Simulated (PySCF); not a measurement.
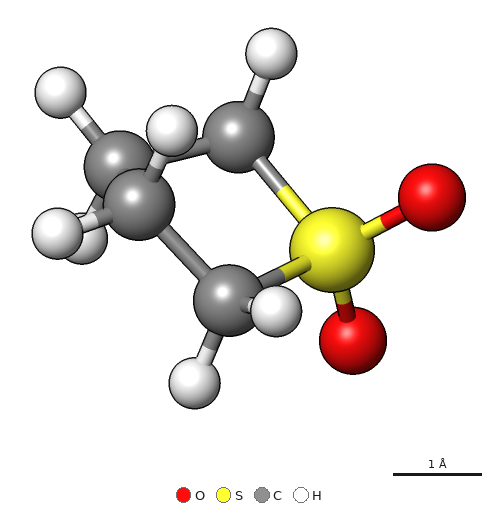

This is the input geometry for a relaxation of C$_{4}$H$_{8}$O$_{2}$S. A ball-and-stick model, seen from a free direction.

The start comes from GFN2-xTB.

Method: PBE0-D3(BJ)/def2-SVP geometry optimisation, gas phase (PySCF).

```xyz
15

O     2.1535    1.2484   -0.4695
S     1.1592    0.7756    0.4541
O     1.3449    1.0923    1.8437
C    -0.5112    1.2963   -0.0907
C    -1.0516    0.0457   -0.7487
C    -0.5904   -1.1420    0.1018
C     0.9116   -1.0277    0.2433
H    -1.0626    1.5757    0.8017
H    -0.4051    2.1415   -0.7610
H    -2.1392    0.0682   -0.8263
H    -0.6369   -0.0462   -1.7541
H    -0.8817   -2.0861   -0.3596
H    -1.0554   -1.0831    1.0875
H     1.3161   -1.5328    1.1128
H     1.4445   -1.3179   -0.6569
```

Question: What does the optimiser find from here?

Answer: The energy falls by 11.1 kJ/mol in 7 geometry steps. The largest force component goes from 1.7 to 0.0066 eV/Å. The largest move after the best rigid fit is that of H13, 0.066 Å. Largest moves by element: H 0.066 Å, O 0.052 Å, C 0.030 Å, S 0.020 Å. Near-neighbour distances that change, for instance: O1–S2 1.437 → 1.460 Å, C4–H9 1.084 → 1.098 Å, C4–H8 1.086 → 1.099 Å, S2–C4 1.832 → 1.822 Å. Among the angles between lasting bonds that change: O1–S2–O3 117.4° → 121.2°, S2–C4–C5 102.7° → 105.1°.

The structure at the end:

```xyz
15

O     2.1628    1.2319   -0.5175
S     1.1750    0.7865    0.4609
O     1.3223    1.0979    1.8799
C    -0.4877    1.2815   -0.0946
C    -1.0729    0.0392   -0.7474
C    -0.6011   -1.1574    0.0869
C     0.9018   -1.0026    0.2569
H    -1.0307    1.5832    0.8120
H    -0.3555    2.1434   -0.7611
H    -2.1698    0.0935   -0.8066
H    -0.6926   -0.0538   -1.7780
H    -0.8569   -2.1164   -0.3867
H    -1.0912   -1.1372    1.0741
H     1.3275   -1.4924    1.1419
H     1.4644   -1.2893   -0.6427
```

After the run, drawn alike:

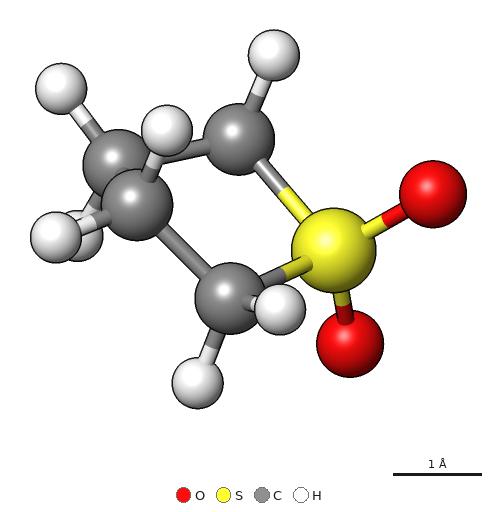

Run time: the PBE0-D3(BJ)/def2-SVP geometry optimisation behind this (15 atoms in its input) needed 1.7 min (wall time) on one thread (processor not recorded).
